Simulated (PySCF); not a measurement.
# C₆H₉S₂+: a tour of settings, part 2 of 2

PySCF 2.14.0. Atoms count from 0. Earlier steps stand in the parts before.

### Step 5. NMR shieldings: PBE0/6-31G*

What the job is given:

```
{"job": {"kind": "nmr", "xc": "PBE0", "basis": "6-31G*", "pop": false, "scf": {"guess": "1e", "max_cycle": 87}}, "charge": 1, "multiplicity": 1}
C     -1.606573    -0.934523    -0.909352
C     -1.057972     0.327542    -0.229841
C     -1.639528     0.478435     1.180527
C      0.428485     0.256103    -0.163318
S      1.228250    -0.928027     0.751380
C      2.813933    -0.398845     0.349373
C      2.904245     0.663668    -0.467984
S      1.417278     1.347324    -0.999052
H     -1.372668    -1.820470    -0.323966
H     -1.197002    -1.051072    -1.909486
H     -2.686244    -0.853093    -0.991942
H     -1.333522     1.201453    -0.828498
H     -1.240604     1.359576     1.676516
H     -2.717840     0.585875     1.112417
H     -1.419764    -0.398699     1.784351
H      3.649950    -0.933368     0.765411
H      3.822579     1.110149    -0.806447
```

Level: GIAO PBE0/6-31G* NMR shielding, non-relativistic, gas phase.

The program printed:

```text
final grid: 139088 points
cycle   1  E = -702.2267128894  dE =  2.155e+02  |g| = 1.600e+01  |ddm| = 8.711e+01
cycle   2  E = -807.9163182416  dE = -1.057e+02  |g| = 1.132e+01  |ddm| = 8.781e+01
cycle   3  E = -927.5372167001  dE = -1.196e+02  |g| = 1.400e+01  |ddm| = 4.013e+01
cycle   4  E = -1009.4534155274  dE = -8.192e+01  |g| = 6.445e+00  |ddm| = 5.237e+01
cycle   5  E = -991.4013527278  dE =  1.805e+01  |g| = 8.959e+00  |ddm| = 4.560e+01
cycle   6  E = -1025.5012179184  dE = -3.410e+01  |g| = 3.256e+00  |ddm| = 1.667e+01
cycle   7  E = -1028.6888908703  dE = -3.188e+00  |g| = 1.642e+00  |ddm| = 8.492e+00
cycle   8  E = -1029.3370911891  dE = -6.482e-01  |g| = 8.776e-01  |ddm| = 3.157e+00
cycle   9  E = -1029.5319211578  dE = -1.948e-01  |g| = 4.069e-01  |ddm| = 1.258e+00
cycle  10  E = -1029.5741570533  dE = -4.224e-02  |g| = 1.509e-01  |ddm| = 5.017e-01
cycle  11  E = -1029.5790299570  dE = -4.873e-03  |g| = 5.369e-02  |ddm| = 1.765e-01
cycle  12  E = -1029.5798320045  dE = -8.020e-04  |g| = 2.310e-02  |ddm| = 8.310e-02
cycle  13  E = -1029.5799733739  dE = -1.414e-04  |g| = 6.435e-03  |ddm| = 2.895e-02
cycle  14  E = -1029.5799831170  dE = -9.743e-06  |g| = 2.270e-03  |ddm| = 8.362e-03
cycle  15  E = -1029.5799844663  dE = -1.349e-06  |g| = 5.954e-04  |ddm| = 2.608e-03
cycle  16  E = -1029.5799845604  dE = -9.405e-08  |g| = 2.399e-04  |ddm| = 8.471e-04
cycle  17  E = -1029.5799845756  dE = -1.525e-08  |g| = 8.376e-05  |ddm| = 3.364e-04
cycle  18  E = -1029.5799845773  dE = -1.647e-09  |g| = 4.334e-05  |ddm| = 1.542e-04
cycle  19  E = -1029.5799845777  dE = -4.716e-10  |g| = 1.707e-05  |ddm| = 6.372e-05
converged SCF energy = -1029.5799845777

GIAO shielding tensors (ppm)
atom      isotropic    diamagn.    paramagn.     s11        s22        s33       span
  0 C      164.180     248.699     -84.519    140.735    159.672    192.132     51.397
  1 C      155.228     243.939     -88.711    126.945    166.201    172.538     45.593
  2 C      165.354     248.827     -83.473    141.738    162.436    191.887     50.149
  3 C      -31.286     265.362    -296.648   -110.415   -104.206    120.763    231.178
  4 S      177.302    1060.398    -883.095    -71.222    193.636    409.493    480.715
  5 C       59.591     265.006    -205.415    -18.324     50.146    146.952    165.275
  6 C       62.950     264.888    -201.938     -8.293     50.459    146.684    154.976
  7 S      175.005    1060.079    -885.073    -14.757    185.098    354.676    369.433
  8 H       30.767      30.570       0.197     26.757     30.445     35.100      8.343
  9 H       30.403      29.906       0.497     26.147     28.873     36.190     10.043
 10 H       30.049      29.521       0.529     25.988     26.972     37.187     11.198
 11 H       28.166      31.135      -2.969     23.515     28.398     32.585      9.069
 12 H       30.387      29.904       0.483     26.301     28.629     36.232      9.931
 13 H       30.094      29.510       0.584     25.838     27.190     37.253     11.415
 14 H       30.686      30.606       0.080     26.624     30.407     35.028      8.404
 15 H       23.710      26.867      -3.157     19.830     24.724     26.577      6.747
 16 H       24.030      26.239      -2.209     20.080     24.718     27.292      7.212
```

Run time: 32 s. Hardware: 1 thread of Intel Xeon Platinum 8488C, shared host; peak memory 0.75 GiB.

Despite a poor start guess, the SCF converged in 19 cycles.

This run: δ C3 227.7, C5 135.1, C1 41.2, C0 31.6, H15 8.54, H11 4.25 ppm (means over like atoms).

### Step 6. NMR shieldings: revPBE/pcSseg-1

Settings changed since step 5:

```diff
@@ -1,2 +1,2 @@
-{"job": {"kind": "nmr", "xc": "PBE0", "basis": "6-31G*", "pop": false, "scf": {"guess": "1e", "max_cycle": 87}}, "charge": 1, "multiplicity": 1}
+{"job": {"kind": "nmr", "xc": "revPBE", "basis": "pcSseg-1", "pop": true}, "charge": 1, "multiplicity": 1}
 C     -1.606573    -0.934523    -0.909352
```

With the program's defaults for keys left out, this is: GIAO revPBE/pcSseg-1 NMR shielding, non-relativistic, gas phase.

The program printed:

```text
coarse grid: 15344 points
cycle   1  E = -1029.7604507660  dE =  1.253e+00  |g| = 5.491e-01  |ddm| = 4.121e+00
cycle   2  E = -1029.5659642102  dE =  1.945e-01  |g| = 9.864e-01  |ddm| = 1.522e+00
cycle   3  E = -1029.8359559622  dE = -2.700e-01  |g| = 1.274e-01  |ddm| = 1.069e+00
cycle   4  E = -1029.8375463228  dE = -1.590e-03  |g| = 9.813e-02  |ddm| = 1.988e-01
cycle   5  E = -1029.8400426157  dE = -2.496e-03  |g| = 3.289e-02  |ddm| = 1.280e-01
cycle   6  E = -1029.8403132256  dE = -2.706e-04  |g| = 7.287e-03  |ddm| = 3.355e-02
cycle   7  E = -1029.8403237786  dE = -1.055e-05  |g| = 2.911e-03  |ddm| = 9.959e-03
cycle   8  E = -1029.8403261579  dE = -2.379e-06  |g| = 1.131e-03  |ddm| = 4.874e-03
final grid: 139088 points
cycle   9  E = -1029.9066732761  dE = -1.654e-05  |g| = 1.927e-02  |ddm| = 4.942e-02
cycle  10  E = -1029.9063153542  dE =  3.579e-04  |g| = 4.105e-02  |ddm| = 5.790e-02
cycle  11  E = -1029.9067501275  dE = -4.348e-04  |g| = 8.538e-03  |ddm| = 4.472e-02
cycle  12  E = -1029.9067700377  dE = -1.991e-05  |g| = 1.230e-03  |ddm| = 8.853e-03
cycle  13  E = -1029.9067704375  dE = -3.998e-07  |g| = 4.737e-04  |ddm| = 1.920e-03
cycle  14  E = -1029.9067704950  dE = -5.749e-08  |g| = 1.622e-04  |ddm| = 6.531e-04
cycle  15  E = -1029.9067705009  dE = -5.869e-09  |g| = 8.542e-05  |ddm| = 2.650e-04
cycle  16  E = -1029.9067705030  dE = -2.125e-09  |g| = 1.272e-05  |ddm| = 9.979e-05
cycle  17  E = -1029.9067705030  dE = -3.683e-11  |g| = 4.086e-06  |ddm| = 1.558e-05
converged SCF energy = -1029.9067705030

GIAO shielding tensors (ppm)
atom      isotropic    diamagn.    paramagn.     s11        s22        s33       span
  0 C      145.521     247.144    -101.623    117.202    141.405    177.955     60.753
  1 C      135.960     244.748    -108.788    106.794    145.584    155.501     48.708
  2 C      147.025     247.354    -100.330    118.554    144.643    177.877     59.324
  3 C      -45.839     271.064    -316.903   -124.671   -110.455     97.608    222.279
  4 S       97.564    1057.954    -960.389   -149.593     98.095    344.191    493.784
  5 C       37.022     261.806    -224.783    -45.281     30.096    126.252    171.532
  6 C       41.144     261.912    -220.768    -32.898     30.552    125.778    158.676
  7 S       98.598    1057.463    -958.865    -83.471     88.766    290.500    373.971
  8 H       30.203      30.291      -0.089     26.381     29.796     34.432      8.052
  9 H       29.687      29.666       0.021     25.768     27.923     35.370      9.602
 10 H       29.368      28.357       1.011     25.506     26.081     36.516     11.010
 11 H       27.690      31.569      -3.879     23.129     28.009     31.931      8.802
 12 H       29.680      29.713      -0.032     25.926     27.694     35.420      9.494
 13 H       29.413      28.339       1.074     25.341     26.321     36.577     11.236
 14 H       30.126      30.336      -0.209     26.218     29.790     34.371      8.152
 15 H       23.014      28.771      -5.756     19.531     23.981     25.530      5.999
 16 H       23.356      28.314      -4.958     19.735     23.984     26.349      6.615
```

Wall time 68 s (1 thread of Intel Xeon Platinum 8488C, shared host); peak memory 0.74 GiB.

In short: δ C3 228.5, C5 143.6, C1 46.7, C0 36.4, H15 8.58, H11 4.08 ppm (means over like atoms).

### Step 7. Comparing the runs: NMR shifts

Shifts (ppm), means over like atoms, with basis size and wall time:

| run | C3 | C5 | C1 | C0 | H15 | H11 | H8 | functions | time |
| --- | --- | --- | --- | --- | --- | --- | --- | --- | --- |
| PBE0/pcSseg-1 | 244.3 | 148.0 | 44.3 | 34.3 | 8.70 | 4.02 | 1.96 | 195 | 34 s |
| PBE0/6-31G* | 227.7 | 135.1 | 41.2 | 31.6 | 8.54 | 4.25 | 2.01 | 138 | 32 s |
| revPBE/pcSseg-1 | 228.5 | 143.6 | 46.7 | 36.4 | 8.58 | 4.08 | 2.02 | 195 | 68 s |

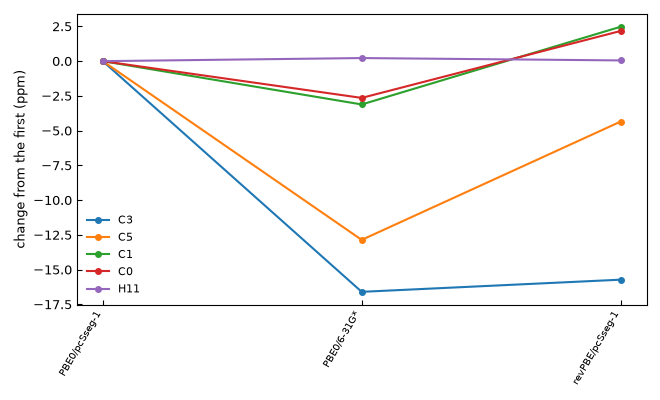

How five of the tabulated atoms move from run to run.

### Step 8. Summary of results

This closing draws on all 2 parts.

```
                                                               quantity                         value
13C shifts against TMS (PBE0/pcSseg-1, means over atoms taken as alike)  244.3, 148.0, 44.3, 34.3 ppm
 1H shifts against TMS (PBE0/pcSseg-1, means over atoms taken as alike)          8.70, 4.02, 1.96 ppm
33S shifts against CS2 (PBE0/pcSseg-1, means over atoms taken as alike)                       403 ppm
                                        lowest singlet (PBE0/def2-SVPD)   4.68 eV (265 nm), f = 0.122
                                                         lowest triplet                       3.30 eV
                           largest coupling of the table (PBE0/pcseg-1)      1J(C,H) C5–H15, 192.1 Hz
                                               range of the shift of C3            227.7 to 244.3 ppm
```

Single values in the summary come from the first run of each kind that ended normally (PBE0/pcSseg-1; PBE0/def2-SVPD; PBE0/pcseg-1), which need not be the best level. At PBE0/pcSseg-1: Shielding is most anisotropic at S4, S7 (span 483 ppm, paramagnetic term -957 ppm). NICS(1)zz of -24 ppm above the planar ring from C3 marks a diatropic (aromatic) ring current. The first singlet state (HOMO→LUMO 0.97) lies at 4.68 eV and is bright. The lowest triplet lies 1.39 eV below the lowest singlet (triplets in Tamm-Dancoff, singlets in full TDDFT). Of the pairs tabulated at PBE0/pcseg-1, C5–H15 (mean over like pairs) couples most strongly (192.1 Hz; Fermi contact 191.7 Hz). Couplings across rotatable bonds belong to this one conformer; where others are populated, the observed values are averages. Among the atoms with a shift in every run: In ppm, C3 moves most: its shift spreads over 16.6 ppm, from 227.7 (PBE0/6-31G*) to 244.3 (PBE0/pcSseg-1). Couplings from bases without tight functions are rough.
